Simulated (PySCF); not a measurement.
# C₂H₅F₃OSi: core binding energies at several levels of theory, part 3 of 4

PySCF 2.14.0. Atoms count from 0. The steps go on from the part before.

### 7 Core holes by ΔSCF: HF, X2C

The job: settings as JSON, then the geometry in Å.

```
{"job": {"kind": "xps", "xc": "HF"}, "charge": 0, "multiplicity": 1}
O      2.559955     1.219055     1.045568
Si     2.066363     0.691978    -0.449878
C      0.609152    -0.509867    -0.261732
C     -0.623226     0.100423     0.334261
F     -0.341399     0.722540     1.501919
F     -1.572333    -0.799229     0.600321
F     -1.161429     1.022367    -0.470225
H      1.851387     1.497982     1.635129
H      1.650288     1.811808    -1.345100
H      3.204451    -0.050932    -1.051917
H      0.341022    -0.935282    -1.241444
H      0.924226    -1.343120     0.385263
```

Level: delta-SCF UKS HF, pcX-2 on the ionised atom, pcseg-1 elsewhere, spin-free X2C.

Standard output:

```text
ground state, core basis on atom 0 (O), 158 functions
  cycle   1  E = -741.38706687  |g| = 1.01e+00
  cycle   2  E = -741.53994465  |g| = 6.18e-01
  cycle   3  E = -741.60407961  |g| = 7.31e-02
  cycle   4  E = -741.60578354  |g| = 2.12e-02
  cycle   5  E = -741.60593188  |g| = 4.99e-03
  cycle   6  E = -741.60594001  |g| = 1.81e-03
  cycle   7  E = -741.60594093  |g| = 4.99e-04
  E(ground) = -741.60594093 Eh
hole in O 1s of atom 0
  cycle   1  E = -721.02658796  |g| = 2.20e+00
  cycle   2  E = -721.56263444  |g| = 1.13e+00
  cycle   3  E = -721.82445826  |g| = 9.59e-02
  cycle   4  E = -721.82703117  |g| = 1.96e-02
  cycle   5  E = -721.82737158  |g| = 9.52e-03
  cycle   6  E = -721.82747211  |g| = 3.39e-03
  cycle   7  E = -721.82748411  |g| = 1.24e-03
  cycle   8  E = -721.82748562  |g| = 4.82e-04
  E(ion) = -721.82748562 Eh   <S^2> = 0.7676   hole on atom = 1.000   binding energy = 538.199 eV
ground state, core basis on atom 1 (Si), 169 functions
  cycle   1  E = -741.64848616  |g| = 8.18e-02
  cycle   2  E = -741.64885957  |g| = 2.49e-02
  cycle   3  E = -741.64894696  |g| = 1.06e-02
  cycle   4  E = -741.64896802  |g| = 8.77e-04
  cycle   5  E = -741.64896842  |g| = 2.85e-04
  E(ground) = -741.64896842 Eh
hole in Si 1s of atom 1
  cycle   1  E = -672.67170011  |g| = 4.32e+00
  cycle   2  E = -673.60903180  |g| = 1.00e+00
  cycle   3  E = -673.70431026  |g| = 1.07e-01
  cycle   4  E = -673.70739637  |g| = 4.36e-02
  cycle   5  E = -673.70812031  |g| = 8.09e-03
  cycle   6  E = -673.70817395  |g| = 3.19e-03
  cycle   7  E = -673.70819058  |g| = 1.57e-03
  cycle   8  E = -673.70819645  |g| = 7.33e-04
  cycle   9  E = -673.70819765  |g| = 3.47e-04
  E(ion) = -673.70819765 Eh   <S^2> = 0.7543   hole on atom = 1.000   binding energy = 1848.763 eV
hole in Si 2p of atom 1
  cycle   1  E = -737.38683621  |g| = 1.21e+00
  cycle   2  E = -737.66472308  |g| = 3.99e-01
  cycle   3  E = -737.69401759  |g| = 4.83e-02
  cycle   4  E = -737.69490621  |g| = 2.42e-02
  cycle   5  E = -737.69520849  |g| = 7.30e-03
  cycle   6  E = -737.69528482  |g| = 3.66e-03
  cycle   7  E = -737.69531492  |g| = 1.60e-03
  cycle   8  E = -737.69532159  |g| = 5.89e-04
  cycle   9  E = -737.69532223  |g| = 2.26e-04
  E(ion) = -737.69532223 Eh   <S^2> = 0.7598   hole on atom = 1.002   binding energy = 107.584 eV
  2p3/2 = 107.394 eV   2p1/2 = 107.989 eV
ground state, core basis on atom 2 (C), 158 functions
  cycle   1  E = -741.57562425  |g| = 3.16e-02
  cycle   2  E = -741.57579240  |g| = 6.15e-03
  cycle   3  E = -741.57580279  |g| = 3.38e-03
  cycle   4  E = -741.57580525  |g| = 6.13e-04
  cycle   5  E = -741.57580545  |g| = 1.73e-04
  E(ground) = -741.57580545 Eh
hole in C 1s of atom 2
  cycle   1  E = -730.31371920  |g| = 1.50e+00
  cycle   2  E = -730.67480995  |g| = 7.57e-01
  cycle   3  E = -730.86073586  |g| = 1.10e-01
  cycle   4  E = -730.86535114  |g| = 2.99e-02
  cycle   5  E = -730.86586733  |g| = 1.53e-02
  cycle   6  E = -730.86623478  |g| = 7.88e-03
  cycle   7  E = -730.86637294  |g| = 2.87e-03
  cycle   8  E = -730.86638828  |g| = 9.57e-04
  cycle   9  E = -730.86638954  |g| = 3.73e-04
  E(ion) = -730.86638954 Eh   <S^2> = 0.7811   hole on atom = 1.000   binding energy = 291.418 eV
ground state, core basis on atom 3 (C), 158 functions
  cycle   1  E = -741.58838763  |g| = 4.43e-02
  cycle   2  E = -741.58863471  |g| = 1.24e-02
  cycle   3  E = -741.58865774  |g| = 4.84e-03
  cycle   4  E = -741.58866213  |g| = 7.96e-04
  cycle   5  E = -741.58866232  |g| = 2.80e-04
  E(ground) = -741.58866232 Eh
hole in C 1s of atom 3
  cycle   1  E = -730.06571867  |g| = 1.48e+00
  cycle   2  E = -730.32922165  |g| = 9.25e-01
  cycle   3  E = -730.57405065  |g| = 1.96e-01
  cycle   4  E = -730.58756974  |g| = 4.60e-02
  cycle   5  E = -730.58889447  |g| = 2.21e-02
  cycle   6  E = -730.58969202  |g| = 1.43e-02
  cycle   7  E = -730.59027855  |g| = 7.55e-03
  cycle   8  E = -730.59045971  |g| = 2.69e-03
  cycle   9  E = -730.59047533  |g| = 9.62e-04
  cycle  10  E = -730.59047649  |g| = 5.34e-04
  cycle  11  E = -730.59047690  |g| = 2.25e-04
  E(ion) = -730.59047690 Eh   <S^2> = 0.8096   hole on atom = 1.000   binding energy = 299.276 eV
ground state, core basis on atom 4 (F), 158 functions
  cycle   1  E = -741.62619483  |g| = 4.09e-02
  cycle   2  E = -741.62630859  |g| = 1.01e-02
  cycle   3  E = -741.62632151  |g| = 5.04e-03
  cycle   4  E = -741.62632511  |g| = 6.52e-04
  cycle   5  E = -741.62632530  |g| = 2.01e-04
  E(ground) = -741.62632530 Eh
hole in F 1s of atom 4
  cycle   1  E = -715.25444534  |g| = 2.56e+00
  cycle   2  E = -715.91439930  |g| = 1.16e+00
  cycle   3  E = -716.13588349  |g| = 9.28e-02
  cycle   4  E = -716.13802324  |g| = 2.82e-02
  cycle   5  E = -716.13832627  |g| = 1.22e-02
  cycle   6  E = -716.13842548  |g| = 3.75e-03
  cycle   7  E = -716.13843658  |g| = 1.18e-03
  cycle   8  E = -716.13843795  |g| = 4.63e-04
  E(ion) = -716.13843795 Eh   <S^2> = 0.7614   hole on atom = 1.000   binding energy = 693.561 eV
```

Wall time 48 s (1 thread of Arm Neoverse N1, shared host); peak memory 0.62 GiB.

The holes in one table. −ε is the ground-state orbital energy:

```
       hole  stands for                  environment  ΔSCF (eV; 2p as the shell's mean)  −ε (eV)   ⟨S²⟩
  O1s on O0          O0       oxygen bonded to Si, H                             538.20    560.0  0.768
Si1s on Si1         Si1  silicon bonded to C, O, 2 H                            1848.76   1877.0  0.754
Si2p on Si1         Si1  silicon bonded to C, O, 2 H                             107.59    116.0  0.760
  C1s on C2          C2         sp3 CH2 bonded to Si                             291.42    306.5  0.781
  C1s on C3          C3                   CF3 carbon                             299.28    313.6  0.810
  F1s on F4  F4, F5, F6      fluorine of a CF3 group                             693.56    717.6  0.761
```

Each hole run stands for the others of its class of like atoms.

With the spin-orbit splitting: Si1 2p3/2 107.39, 2p1/2 107.99 eV. The table gives each 2p level as the mean over the whole 2p shell (two parts 2p3/2, one part 2p1/2), which differs a little from the single hole in the log.

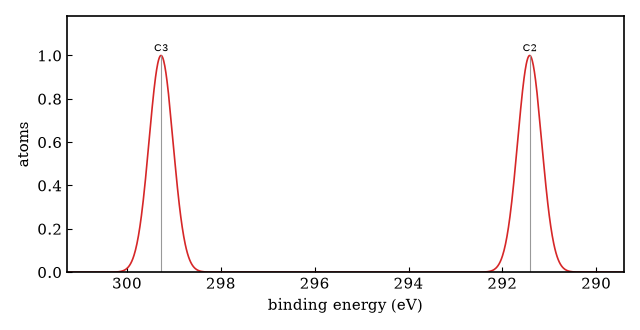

The C1s photoelectron lines, weighted by the number of atoms. Lines are broadened to a width of 0.60 eV (Gaussian).

### 8 Core-electron binding energies: SCAN, X2C

Same as in step 7 but for these lines:

```diff
@@ -1,2 +1,2 @@
-{"job": {"kind": "xps", "xc": "HF"}, "charge": 0, "multiplicity": 1}
+{"job": {"kind": "xps", "basis": "pcX-1"}, "charge": 0, "multiplicity": 1}
 O      2.559955     1.219055     1.045568
```

Level: delta-SCF UKS SCAN, pcX-1 on the ionised atom, pcseg-1 elsewhere, spin-free X2C.

Standard output:

```text
ground state, core basis on atom 0 (O), 137 functions
  cycle   1  E = -743.97036505  |g| = 1.11e+00
  cycle   2  E = -743.46813679  |g| = 2.00e+00
  cycle   3  E = -744.17168314  |g| = 2.21e-01
  cycle   4  E = -744.18136380  |g| = 8.19e-02
  cycle   5  E = -744.18263986  |g| = 1.91e-02
  cycle   6  E = -744.18268998  |g| = 8.99e-03
  cycle   7  E = -744.18270661  |g| = 2.20e-03
  cycle   8  E = -744.18270623  |g| = 3.89e-04
  E(ground) = -744.20815984 Eh
hole in O 1s of atom 0
  cycle   1  E = -723.57970370  |g| = 2.21e+00
  cycle   2  E = -723.27055255  |g| = 2.07e+00
  cycle   3  E = -724.34006076  |g| = 3.57e-01
  cycle   4  E = -724.37220834  |g| = 9.45e-02
  cycle   5  E = -724.37569643  |g| = 3.88e-02
  cycle   6  E = -724.37628428  |g| = 1.31e-02
  cycle   7  E = -724.37633574  |g| = 5.70e-03
  cycle   8  E = -724.37634665  |g| = 1.30e-03
  cycle   9  E = -724.37634805  |g| = 4.93e-04
  E(ion) = -724.40424335 Eh   <S^2> = 0.7610   hole on atom = 1.000   binding energy = 538.892 eV
ground state, core basis on atom 1 (Si), 149 functions
  cycle   1  E = -744.27929098  |g| = 1.83e-01
  cycle   2  E = -744.27933797  |g| = 3.91e-02
  cycle   3  E = -744.27924070  |g| = 3.63e-02
  cycle   4  E = -744.27943349  |g| = 1.28e-02
  cycle   5  E = -744.27946649  |g| = 6.77e-04
  cycle   6  E = -744.27946390  |g| = 1.13e-04
  E(ground) = -744.26583253 Eh
hole in Si 1s of atom 1
  cycle   1  E = -675.32064123  |g| = 4.35e+00
  cycle   2  E = -675.59240789  |g| = 2.04e+00
  cycle   3  E = -676.08637729  |g| = 7.62e-01
  cycle   4  E = -676.30430044  |g| = 3.97e-01
  cycle   5  E = -676.35691139  |g| = 1.26e-01
  cycle   6  E = -676.36400658  |g| = 2.53e-02
  cycle   7  E = -676.36419535  |g| = 1.61e-02
  cycle   8  E = -676.36430232  |g| = 4.77e-03
  cycle   9  E = -676.36430652  |g| = 1.73e-03
  cycle  10  E = -676.36430719  |g| = 3.50e-04
  E(ion) = -676.35989208 Eh   <S^2> = 0.7521   hole on atom = 1.000   binding energy = 1847.815 eV
hole in Si 2p of atom 1
  cycle   1  E = -739.97811480  |g| = 1.23e+00
  cycle   2  E = -739.93511562  |g| = 1.03e+00
  cycle   3  E = -740.24532030  |g| = 3.13e-01
  cycle   4  E = -740.28160299  |g| = 1.33e-01
  cycle   5  E = -740.28741308  |g| = 3.86e-02
  cycle   6  E = -740.28810757  |g| = 9.56e-03
  cycle   7  E = -740.28814465  |g| = 4.16e-03
  cycle   8  E = -740.28814933  |g| = 1.78e-03
  cycle   9  E = -740.28815207  |g| = 3.35e-04
  E(ion) = -740.28647530 Eh   <S^2> = 0.7513   hole on atom = 1.002   binding energy = 108.284 eV
  2p3/2 = 108.039 eV   2p1/2 = 108.661 eV
ground state, core basis on atom 2 (C), 137 functions
  cycle   1  E = -744.18007666  |g| = 4.82e-02
  cycle   2  E = -744.17992490  |g| = 5.36e-02
  cycle   3  E = -744.18062793  |g| = 9.12e-03
  cycle   4  E = -744.18064004  |g| = 4.19e-03
  cycle   5  E = -744.18064567  |g| = 1.16e-03
  cycle   6  E = -744.18064368  |g| = 2.49e-04
  E(ground) = -744.20935018 Eh
hole in C 1s of atom 2
  cycle   1  E = -732.91012333  |g| = 1.51e+00
  cycle   2  E = -732.18327665  |g| = 1.86e+00
  cycle   3  E = -733.39859410  |g| = 4.42e-01
  cycle   4  E = -733.44242496  |g| = 2.90e-01
  cycle   5  E = -733.47023874  |g| = 5.43e-02
  cycle   6  E = -733.47111516  |g| = 2.84e-02
  cycle   7  E = -733.47139554  |g| = 6.01e-03
  cycle   8  E = -733.47141473  |g| = 2.58e-03
  cycle   9  E = -733.47142045  |g| = 8.07e-04
  cycle  10  E = -733.47141994  |g| = 3.44e-04
  E(ion) = -733.50079851 Eh   <S^2> = 0.7679   hole on atom = 1.000   binding energy = 291.395 eV
ground state, core basis on atom 3 (C), 137 functions
  cycle   1  E = -744.17838760  |g| = 4.47e-02
  cycle   2  E = -744.17803694  |g| = 5.79e-02
  cycle   3  E = -744.17880358  |g| = 5.47e-03
  cycle   4  E = -744.17880235  |g| = 4.91e-03
  cycle   5  E = -744.17880760  |g| = 5.39e-04
  cycle   6  E = -744.17880690  |g| = 1.64e-04
  E(ground) = -744.20641395 Eh
hole in C 1s of atom 3
  cycle   1  E = -732.67630498  |g| = 1.50e+00
  cycle   2  E = -721.64216915  |g| = 4.26e+00
  cycle   3  E = -732.72860837  |g| = 1.10e+00
  cycle   4  E = -733.08927479  |g| = 5.79e-01
  cycle   5  E = -733.19996289  |g| = 1.23e-01
  cycle   6  E = -733.20543240  |g| = 3.13e-02
  cycle   7  E = -733.20570942  |g| = 1.86e-02
  cycle   8  E = -733.20582681  |g| = 5.77e-03
  cycle   9  E = -733.20584509  |g| = 2.47e-03
  cycle  10  E = -733.20584886  |g| = 1.91e-03
  cycle  11  E = -733.20585051  |g| = 4.39e-04
  E(ion) = -733.23645843 Eh   <S^2> = 0.7718   hole on atom = 1.000   binding energy = 298.508 eV
ground state, core basis on atom 4 (F), 137 functions
  cycle   1  E = -744.17844397  |g| = 4.48e-02
  cycle   2  E = -744.17823350  |g| = 4.89e-02
  cycle   3  E = -744.17867216  |g| = 1.25e-02
  cycle   4  E = -744.17869185  |g| = 4.34e-03
  cycle   5  E = -744.17869613  |g| = 5.81e-04
  cycle   6  E = -744.17869358  |g| = 2.18e-04
  E(ground) = -744.20930734 Eh
hole in F 1s of atom 4
  cycle   1  E = -717.78757041  |g| = 2.57e+00
  cycle   2  E = -717.15509285  |g| = 2.34e+00
  cycle   3  E = -718.42871614  |g| = 7.41e-01
  cycle   4  E = -718.59546967  |g| = 4.27e-01
  cycle   5  E = -718.65313734  |g| = 1.05e-01
  cycle   6  E = -718.65672911  |g| = 3.50e-02
  cycle   7  E = -718.65724564  |g| = 9.29e-03
  cycle   8  E = -718.65727408  |g| = 4.30e-03
  cycle   9  E = -718.65728092  |g| = 1.37e-03
  cycle  10  E = -718.65728056  |g| = 3.73e-04
  E(ion) = -718.69412950 Eh   <S^2> = 0.7564   hole on atom = 1.000   binding energy = 694.303 eV
```

Wall time 48 s (1 thread of Arm Neoverse N1, shared host); peak memory 0.45 GiB.

The holes in one table. −ε is the ground-state orbital energy:

```
       hole  stands for                  environment  ΔSCF (eV; 2p as the shell's mean)  −ε (eV)   ⟨S²⟩
  O1s on O0          O0       oxygen bonded to Si, H                             538.89    516.6  0.761
Si1s on Si1         Si1  silicon bonded to C, O, 2 H                            1847.81   1794.3  0.752
Si2p on Si1         Si1  silicon bonded to C, O, 2 H                             108.25     97.1  0.751
  C1s on C2          C2         sp3 CH2 bonded to Si                             291.39    274.3  0.768
  C1s on C3          C3                   CF3 carbon                             298.51    280.6  0.772
  F1s on F4  F4, F5, F6      fluorine of a CF3 group                             694.30    667.6  0.756
```

Each hole run stands for the others of its class of like atoms.

With the spin-orbit splitting: Si1 2p3/2 108.04, 2p1/2 108.66 eV. The table gives each 2p level as the mean over the whole 2p shell (two parts 2p3/2, one part 2p1/2), which differs a little from the single hole in the log.

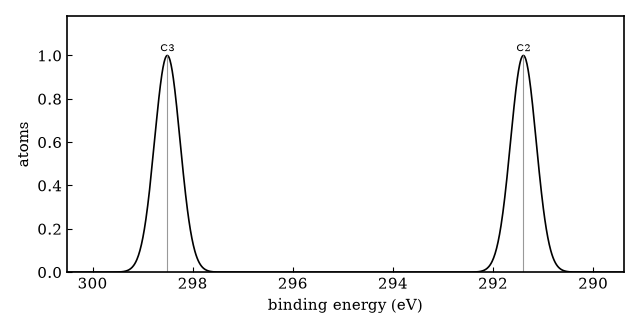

The C1s photoelectron lines, weighted by the number of atoms. Lines are broadened to a width of 0.60 eV (Gaussian).

[end of part 3 of 4]
